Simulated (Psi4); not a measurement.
# S2O (Disulfur monoxide) at MP2/6-311++G(2d,2p)

Aim: the vertical electron affinity of S2O (Disulfur monoxide) at MP2/6-311++G(2d,2p), from 2 runs. 

Program for the calculation: Psi4 1.11.

1 further run of the same task is left out (set aside as unsound or not needed).

### Step 1. The structure to begin with

The species is S2O (3 atoms), meant as a singlet with charge 0. SMILES: `O=S=S`. The shape is that of a GFN2-xTB optimisation.

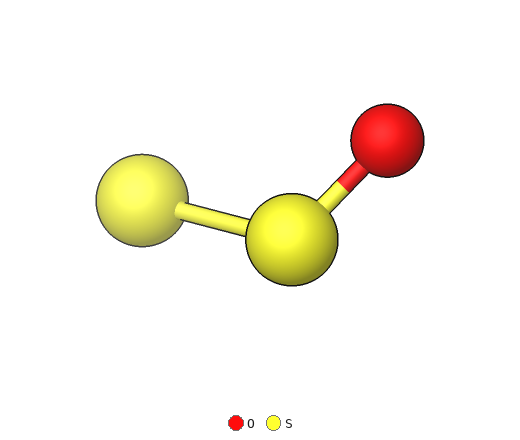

The structure, seen from a chosen angle (oxygen red, sulfur yellow).

### Step 2. Energy and gradient at MP2/6-311++G(2d,2p)

File os2.xyz:

```xyz
3
OS2
O      0.431370     1.195520     0.483120
S      0.559470    -0.210460     0.159300
S     -0.990830    -0.985060    -0.642420
```

File job.py:

```python
import psi4

psi4.set_memory('1600 MB')
psi4.set_num_threads(1)
psi4.set_output_file('output.dat', False)

with open('os2.xyz') as f:
    atoms = ''.join(f.readlines()[2:])
geom = psi4.geometry('0 1\n' + atoms + '')

psi4.set_options({
    'basis': '6-311++G(2d,2p)',
    'reference': 'rhf',
    'mp2_type': 'conv',
    'scf_type': 'pk',
})

e_tot = psi4.gradient('mp2', molecule=geom)
print('gradient / Eh bohr^-1')
print(e_tot.np.round(6))
```

The run is started by

```
$ python job.py
```

output.dat:

```text
[...]
  Running in cs symmetry.
[...]
  Nuclear repulsion =  141.589658025273081
[...]
  Multiplicity = 1
[...]
  Nalpha       = 20
  Nbeta        = 20
[...]
    Number of basis functions: 97
[...]
   @RHF iter   1:  -869.79587629176467   -1.63201e-01   7.09984e-03 ADIIS/DIIS
[...]
   @RHF iter  19:  -869.90533617860115    0.00000e+00   3.52854e-11 DIIS
[...]
    Orbital Energies [Eh]
    ---------------------
    Doubly Occupied:
       1Ap   -92.155548     2Ap   -91.999673     3Ap   -20.615708
       4Ap    -9.142074     5Ap    -9.001579     6Ap    -6.823842
       1App   -6.822664     7Ap    -6.821378     8Ap    -6.683525
       2App   -6.681238     9Ap    -6.679776    10Ap    -1.446449
      11Ap    -1.077927    12Ap    -0.822374    13Ap    -0.646203
      14Ap    -0.639697     3App   -0.615169    15Ap    -0.458376
       4App   -0.414633    16Ap    -0.405362
[...]
  @RHF Final Energy:  -869.90533617860115
   => Energetics <=
    Nuclear Repulsion Energy =            141.5896580252730814
    One-Electron Energy =               -1483.0835998425743583
    Two-Electron Energy =                 471.5886056387000735
    Total Energy =                       -869.9053361786011465
[...]
 Multipole Moments:
 ------------------------------------------------------------------------------------
     Multipole            Electronic (a.u.)      Nuclear  (a.u.)        Total (a.u.)
 ------------------------------------------------------------------------------------
 L = 1.  Multiply by 2.5417464519 to convert [e a0] to [Debye]
 Dipole X            :          0.2728873           -0.0058035            0.2670838
 Dipole Y            :         -0.6730509           -0.0124088           -0.6854597
 Dipole Z            :          0.0000000            0.0000000            0.0000000
 Magnitude           :                                                    0.7356553
[...]
	SCS-MP2 Total Energy (a.u.)        :  -870.68630957895607
	SOS-MP2 Total Energy (a.u.)        :  -870.67113981915145
	SCSN-MP2 Total Energy (a.u.)       :  -870.29646660437697
[...]
	SOS-PI-MP2 Total Energy (a.u.)     :  -870.73004779150153
[...]
	MP2 Total Energy (a.u.)            :  -870.71664909856497
[...]
```

Standard output:

```text
gradient / Eh bohr^-1
[[-0.008812 -0.041082  0.      ]
 [ 0.000662  0.029896  0.      ]
 [ 0.00815   0.011186  0.      ]]
```

It took 9 s on 1 thread of AMD EPYC 9R45 (Zen 5), shared host; peak memory 0.47 GiB.

### Step 3. The doublet anion at the same level

File os2.py:

```python
import psi4

psi4.set_memory('1600 MB')
psi4.set_num_threads(1)
psi4.set_output_file('output.dat', False)

m = psi4.geometry("""
-1 2
O
S 1 1.448464
S 2 1.9095 1 114.57094
""")

psi4.set_options({
    'basis': '6-311++G(2d,2p)',
    'reference': 'uhf',
    'mp2_type': 'conv',
    'scf_type': 'pk',
})

e, wfn = psi4.gradient('mp2', return_wfn=True)
print('gradient / Eh bohr^-1')
print(e.np.round(6))
print(f'energy = {wfn.energy():.10f} Eh')
```

The run is started by

```
$ python os2.py
```

output.dat:

```text
[...]
  Running in cs symmetry.
[...]
  Nuclear repulsion =  141.589668845993174
[...]
  Multiplicity = 2
[...]
  Nalpha       = 21
  Nbeta        = 20
[...]
    Number of basis functions: 97
[...]
   @UHF iter   1:  -869.85096564014782   -2.18289e-01   7.46967e-03 DIIS/ADIIS
[...]
   @UHF iter  24:  -869.97381319487715   -3.41061e-13   7.34043e-11 DIIS
[...]
   @S^2 Observed:                7.769121367E-01
[...]
    Orbital Energies [Eh]
    ---------------------
    Alpha Occupied:
       1Ap   -91.855257     2Ap   -91.723073     3Ap   -20.354149
       4Ap    -8.848212     5Ap    -8.727381     1App   -6.539212
       6Ap    -6.529646     7Ap    -6.526393     2App   -6.410593
       8Ap    -6.409768     9Ap    -6.406459    10Ap    -1.206748
      11Ap    -0.832201    12Ap    -0.593592     3App   -0.433383
      13Ap    -0.402750    14Ap    -0.394218     4App   -0.243067
      15Ap    -0.212112    16Ap    -0.158308     5App   -0.099802
    Alpha Virtual:
      17Ap     0.203851    18Ap     0.213731     6App    0.230827
      19Ap     0.238554    20Ap     0.250175     7App    0.253959
[...]
  @UHF Final Energy:  -869.97381319487715
   => Energetics <=
    Nuclear Repulsion Energy =            141.5896688459931738
    One-Electron Energy =               -1493.8762936216437538
    Two-Electron Energy =                 482.3128115807734275
    Total Energy =                       -869.9738131948771525
  UHF NO Occupations:
  HONO-2 :   16 Ap 1.9959210
  HONO-1 :    4App 1.9948449
[...]
 Multipole Moments:
 ------------------------------------------------------------------------------------
     Multipole            Electronic (a.u.)      Nuclear  (a.u.)        Total (a.u.)
 ------------------------------------------------------------------------------------
 L = 1.  Multiply by 2.5417464519 to convert [e a0] to [Debye]
 Dipole X            :         -0.5529884            0.0058321           -0.5471564
 Dipole Y            :         -0.3057463           -0.0123954           -0.3181418
 Dipole Z            :          0.0000000            0.0000000            0.0000000
 Magnitude           :                                                    0.6329252
[...]
	SCS-MP2 Total Energy (a.u.)        :  -870.73212729646173
	SOS-MP2 Total Energy (a.u.)        :  -870.65911629696268
	SCSN-MP2 Total Energy (a.u.)       :  -870.35931127223216
[...]
	SOS-PI-MP2 Total Energy (a.u.)     :  -870.77333348064360
[...]
	MP2 Total Energy (a.u.)            :  -870.76393211177890
[...]
```

The script printed:

```text
gradient / Eh bohr^-1
[[ 0.002786 -0.090467  0.      ]
 [ 0.045398  0.066114  0.      ]
 [-0.048183  0.024354  0.      ]]
energy = -870.7639321118 Eh
```

It took 15 s on 1 thread of AMD EPYC 9R45 (Zen 5), shared host; peak memory 0.47 GiB.

### Step 4. What came out

At MP2/6-311++G(2d,2p):

| quantity | value |
| --- | --- |
| singlet S2O: total energy | -870.71665 Eh |
| singlet S2O: HOMO energy (Hartree–Fock orbitals) | -11.03 eV |
| singlet S2O: LUMO energy (Hartree–Fock orbitals) | -0.89 eV |
| singlet S2O: HOMO–LUMO gap (Hartree–Fock orbitals) | 10.14 eV |
| singlet S2O: correlation energy | -811.3 mEh |
| singlet S2O: largest force on an atom | 2.161 eV/Å |
| doublet anion: total energy | -870.76393 Eh |
| doublet anion: HOMO energy (Hartree–Fock orbitals) (highest over α and β) | -2.72 eV |
| doublet anion: LUMO energy (Hartree–Fock orbitals) (lowest over α and β) | 5.55 eV |
| doublet anion: correlation energy | -790.1 mEh |
| doublet anion: ⟨S²⟩ of the reference determinant | 0.777 |
| doublet anion: largest force on an atom | 4.654 eV/Å |
| vertical electron affinity (to the doublet anion) | 1.287 eV |

What this shows: At fixed nuclei the extra electron is bound by 1.29 eV (124 kJ/mol). The largest force (singlet S2O) is 2.16 eV/Å: the shape isn't a stationary point for this species at this level.
